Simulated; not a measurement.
# C3H6O2 (ethyl formate): B3LYP/6-31G(d) (spherical functions)

Aim: the electronic atomisation energy of C3H6O2 (ethyl formate) at B3LYP/6-31G* (spherical functions), from 4 runs. 

The calculation is run with an electronic-structure code.

47 further runs of the same task are left out: 47 set aside as unsound or not needed.

## Step 1: Starting point

The species is C3H6O2 (11 atoms), meant as a singlet with charge 0. As SMILES, `CCOC=O`. The coordinates come from a PBE0-D4/def2-TZVP relaxation. This is one conformer, not always the lowest.

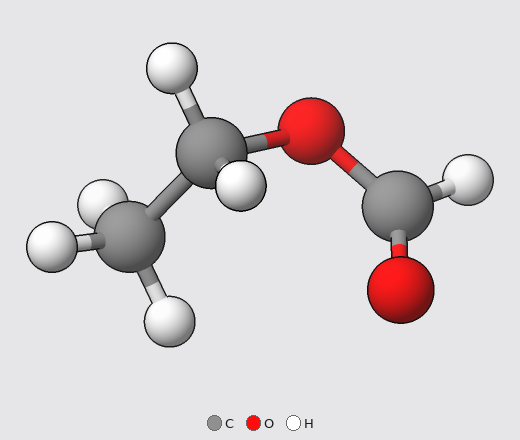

The structure, seen from a chosen angle (carbon grey, oxygen red, hydrogen white).

## Step 2: The energy at B3LYP/6-31G(d) (spherical functions)

in.yaml

```yaml
crystal:
  periodic: [false, false, false]
  atoms:
    - {symbol: C, position_ang: [-0.299500, -0.524900, 1.232400]}
    - {symbol: C, position_ang: [0.160800, 0.664100, 0.426200]}
    - {symbol: O, position_ang: [-0.490700, 0.711500, -0.855000]}
    - {symbol: C, position_ang: [0.057300, -0.014800, -1.824100]}
    - {symbol: O, position_ang: [1.038300, -0.694200, -1.733000]}
    - {symbol: H, position_ang: [0.156600, -0.494600, 2.224600]}
    - {symbol: H, position_ang: [-0.004700, -1.457900, 0.750600]}
    - {symbol: H, position_ang: [-1.384300, -0.515300, 1.354300]}
    - {symbol: H, position_ang: [1.240500, 0.642300, 0.270000]}
    - {symbol: H, position_ang: [-0.114700, 1.603600, 0.905800]}
    - {symbol: H, position_ang: [-0.534200, 0.107100, -2.743600]}
basis:
  gaussian:
    orbitals: 6-31G_st_-spherical.json
hamiltonian:
  xc: {name: B3LYP}
accuracy: high
output:
  orbitals: {seedname: orbitals}
```

The basis set 6-31G* is read from a file made from the Basis Set Exchange's data (not shown).

Started as:

```bash
$ dft run in.yaml --threads 1 --pin off --max-ram 3480MiB --events-out events.jsonl --progress --plain --runs-dir runs
```

The log of the run:

```text
Warning: RAYON_NUM_THREADS=1 ignored (pool sized by the plan → 1); use --threads N
Functional definition: B3LYP
  name "B3LYP"
  parameter a0 = 0.2
  parameter ax = 0.72
  parameter ac = 0.81
  exchange = (1 - a0 - ax)*slater_x + ax*b88_x + a0*exact_x
  correlation = (1 - ac)*vwn_rpa_c + ac*lyp_c
2015 factors; integrals over basis functions are off by at most 3.3e-9 eV
mean field evaluation 1: about -7295.9619 eV, gradient 5.8e1 eV
mean field evaluation 2: about -7287.9171 eV, gradient 8.8e1 eV
mean field evaluation 4: about -7302.5679 eV, gradient 5.2e0 eV
mean field evaluation 8: about -7302.8915 eV, gradient 1.0e0 eV
mean field evaluation 16: about -7302.8941 eV, gradient 1.2e-4 eV
mean field -7302.89410513 eV, -268.3764082842 hartree, gradient 6.7e-9 eV, S^2 0.000000; 0 other end points of the search recorded, 0 dependent functions left out
reference -7302.89413811 eV, -268.3764094959 hartree; 20, 20 occupied and 62, 62 virtual orbitals, 2015 factors
Total energy: -7302.89413811 eV, -268.3764094959 hartree
```

It took 8.7 s on 1 thread of Arm Neoverse V1, shared host; peak memory 0.28 GiB.

## Step 3: The C atom at the same level

run.yaml

```yaml
basis:
  gaussian:
    orbitals: 6-31G_st_-spherical.json
crystal:
  periodic: [false, false, false]
  atoms:
    - symbol: C
      position_ang: [0.000000, 0.000000, 0.000000]
magnetization:
  spin_polarized: true
  initial_magnetization: 2
hamiltonian:
  xc: {name: B3LYP}
accuracy: high
```

The basis set 6-31G* is read from a file made from the Basis Set Exchange's data (not shown).

Run the same way, it converges to -37.84469 Eh (log not shown).

## Step 4: The H atom

run.yaml

```yaml
crystal:
  periodic: [false, false, false]
  atoms:
    - {symbol: H, position_ang: [0.000000, 0.000000, 0.000000]}
basis:
  gaussian: {orbitals: "6-31G*"}
magnetization: {spin_polarized: true, initial_magnetization: 1}
hamiltonian: {xc: {name: B3LYP}}
accuracy: high
```

Run the same way, it converges to -0.50027 Eh (log not shown).

## Step 5: The O atom at the same level

run.yaml

```yaml
crystal:
  periodic: [false, false, false]
  atoms:
    - {symbol: O, position_ang: [0.000000, 0.000000, 0.000000]}
basis:
  gaussian:
    orbitals: 6-31G_st_-spherical.json
magnetization:
  spin_polarized: true
  initial_magnetization: 2
hamiltonian:
  xc: {name: B3LYP}
accuracy: high
```

The basis set 6-31G* is read from a file made from the Basis Set Exchange's data (not shown).

Run the same way, it converges to -75.05940 Eh (log not shown).

## Step 6: Results

Level: B3LYP/6-31G* (spherical functions).

| quantity | value |
| --- | --- |
| molecule: total energy | -268.37641 Eh |
| molecule: HOMO energy | -7.63 eV |
| molecule: LUMO energy | 0.34 eV |
| molecule: HOMO–LUMO gap | 7.97 eV |
| C atom: total energy | -37.84469 Eh |
| C atom: ⟨S²⟩ | 2.002 |
| H atom: total energy | -0.50027 Eh |
| H atom: ⟨S²⟩ | 0.750 |
| O atom: total energy | -75.05940 Eh |
| O atom: ⟨S²⟩ | 2.002 |
| electronic atomisation energy | 46.855 eV |

In words: Taking the molecule apart into free atoms costs 46.85 eV (1080 kcal/mol), before zero-point energy and without spin-orbit coupling.
